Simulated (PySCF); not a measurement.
## NMR shielding calculation of C4H9B

System: C4H9B.
Method: GIAO X3LYP/pcSseg-1 NMR shielding, non-relativistic, IEF-PCM water (PySCF 2.14.0).

The geometry comes from this level: GFN2-xTB. It belongs to a series of runs on one base structure; here: solvent water; X3LYP/pcSseg-1. Figures and captions count atoms from 1; the log counts them from 0 in places.

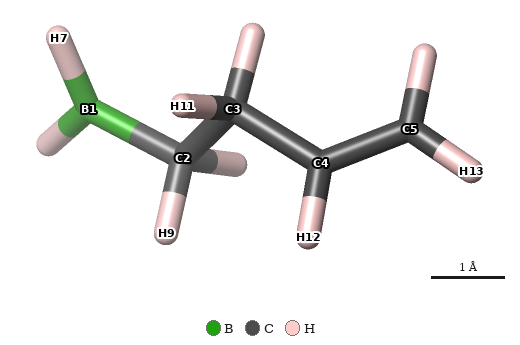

The structure (stick view, seen at a tilt; atoms are numbered from 1 in the order of the input). Bond lengths as drawn: B–C 1.57 Å, B–H 1.17 Å, C–C 1.32 to 1.54 Å and C–H 1.08 to 1.10 Å.

### Summary

- outcome: converged
- total energy: −182.529066 hartree
- HOMO: −7.18 eV
- LUMO: −1.37 eV
- dipole moment: 0.41 D
- isotropic shielding, B: 5.2 ppm
- isotropic shielding, C: 27.5 to 143.1 ppm
- isotropic shielding, H: 24.0 to 30.2 ppm
- hardware: 1 CPU thread, shared host
- wall time: 14 s
- peak memory: 0.66 GiB

### Notes

Settings chosen away from the usual ones: solvent water; X3LYP/pcSseg-1.

### Input
```
{"job": {"kind": "nmr", "xc": "X3LYP", "basis": "pcSseg-1", "solvent": "water", "pop": true}, "charge": 0, "multiplicity": 1}
B     -2.303171     0.681514     0.603307
C     -1.112374     0.062612    -0.205507
C      0.217270    -0.117819     0.542648
C      1.261595    -0.717247    -0.343764
C      2.395305    -0.128567    -0.674867
H     -3.331194     0.833898     0.066145
H     -2.185783     0.987886     1.725358
H     -0.929563     0.678637    -1.093474
H     -1.422721    -0.907026    -0.611751
H      0.560947     0.846811     0.919696
H      0.054085    -0.777202     1.399547
H      1.024443    -1.698512    -0.737546
H      3.115570    -0.594102    -1.326522
H      2.654913     0.848646    -0.300371
```

The first line tells a small driver script what to run in PySCF; the rest is the geometry in Å.

Launched with:
```bash
OMP_NUM_THREADS=1 python <driver script> task.json out
```

### Output
```
coarse grid: 11016 points
cycle   1  E = -182.4416814489  dE =  2.711e-01  |g| = 4.097e-01  |ddm| = 3.115e+00
cycle   2  E = -182.4385765880  dE =  3.105e-03  |g| = 4.329e-01  |ddm| = 7.286e-01
cycle   3  E = -182.4892071457  dE = -5.063e-02  |g| = 3.167e-02  |ddm| = 3.897e-01
cycle   4  E = -182.4893814637  dE = -1.743e-04  |g| = 1.888e-02  |ddm| = 4.079e-02
cycle   5  E = -182.4894659368  dE = -8.447e-05  |g| = 5.745e-03  |ddm| = 1.670e-02
cycle   6  E = -182.4894739219  dE = -7.985e-06  |g| = 1.589e-03  |ddm| = 4.847e-03
final grid: 104392 points
cycle   7  E = -182.5290567031  dE = -3.104e-05  |g| = 6.138e-03  |ddm| = 2.013e-02
cycle   8  E = -182.5290532547  dE =  3.448e-06  |g| = 7.213e-03  |ddm| = 1.010e-02
cycle   9  E = -182.5290663549  dE = -1.310e-05  |g| = 5.834e-04  |ddm| = 5.382e-03
cycle  10  E = -182.5290664320  dE = -7.705e-08  |g| = 2.046e-04  |ddm| = 5.382e-04
cycle  11  E = -182.5290664416  dE = -9.633e-09  |g| = 6.496e-05  |ddm| = 1.865e-04
cycle  12  E = -182.5290664427  dE = -1.071e-09  |g| = 1.247e-05  |ddm| = 5.501e-05
cycle  13  E = -182.5290664427  dE = -3.973e-11  |g| = 2.435e-06  |ddm| = 1.230e-05
```

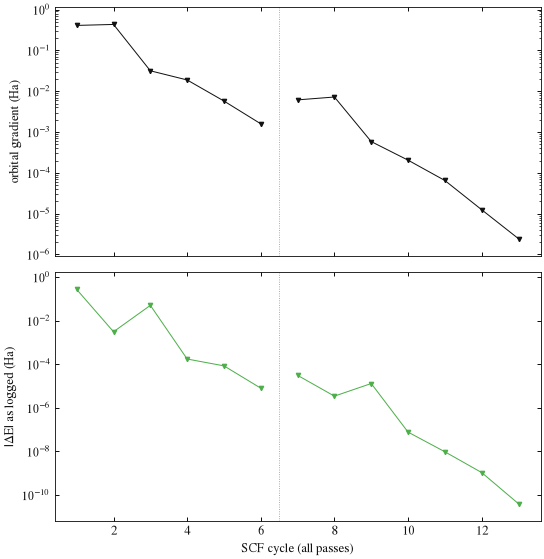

Convergence of the self-consistent field: orbital gradient and size of the energy change against the SCF cycle. The dotted line marks the change from a coarse to the final integration grid. The first 6 cycles use a coarse grid, the final grid takes over at cycle 7, and the field converges after 13 cycles in all.

```
converged SCF energy = -182.5290664427

GIAO shielding tensors (ppm)
atom      isotropic    diamagn.    paramagn.     s11        s22        s33       span
  0 B        5.173     190.584    -185.411    -77.376    -29.820    122.716    200.092
  1 C      143.108     249.730    -106.622    108.256    157.609    163.459     55.203
  2 C      141.840     247.322    -105.482    121.260    137.820    166.440     45.180
  3 C       27.508     255.705    -228.197    -99.840     33.444    148.920    248.760
  4 C       64.745     253.271    -188.526    -45.339     86.552    153.022    198.360
  5 H       23.972      29.375      -5.403     16.227     27.420     28.268     12.041
  6 H       23.984      29.865      -5.880     15.155     28.219     28.580     13.425
  7 H       30.226      31.321      -1.094     25.773     30.134     34.773      9.000
  8 H       29.822      30.927      -1.105     25.378     29.479     34.611      9.233
  9 H       29.440      33.086      -3.647     26.244     29.049     33.026      6.782
 10 H       29.156      31.370      -2.213     26.072     27.610     33.787      7.715
 11 H       25.455      31.793      -6.338     23.015     25.149     28.201      5.186
 12 H       26.676      29.037      -2.361     23.983     25.703     30.341      6.358
 13 H       26.456      31.821      -5.365     23.463     25.908     29.996      6.533
```

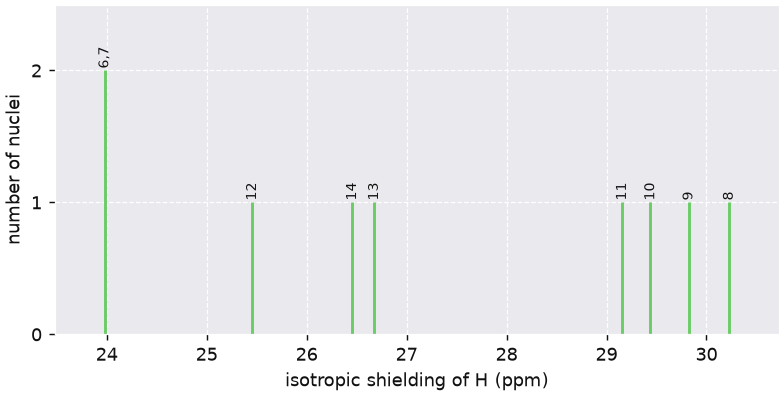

Isotropic shieldings of the hydrogen nuclei in this fixed geometry, labelled by atom number; shielding grows to the right, so chemical shift grows to the left. The least shielded is H6 (24.0 ppm), the most shielded H8 (30.2 ppm).

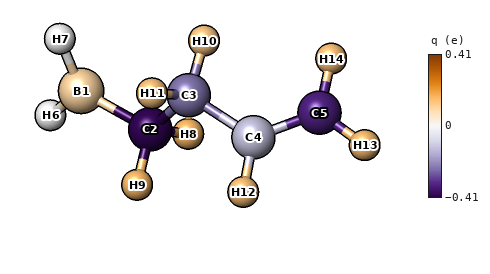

IAO charges, as the colour of each atom (ball-and-stick view, seen at a tilt; atoms are numbered from 1 in the order of the input). By element: B +0.10, C −0.39 to −0.12 and H −0.01 to +0.16 e.

Hardware used: one thread of Arm Neoverse V1. The machine was shared with other jobs.
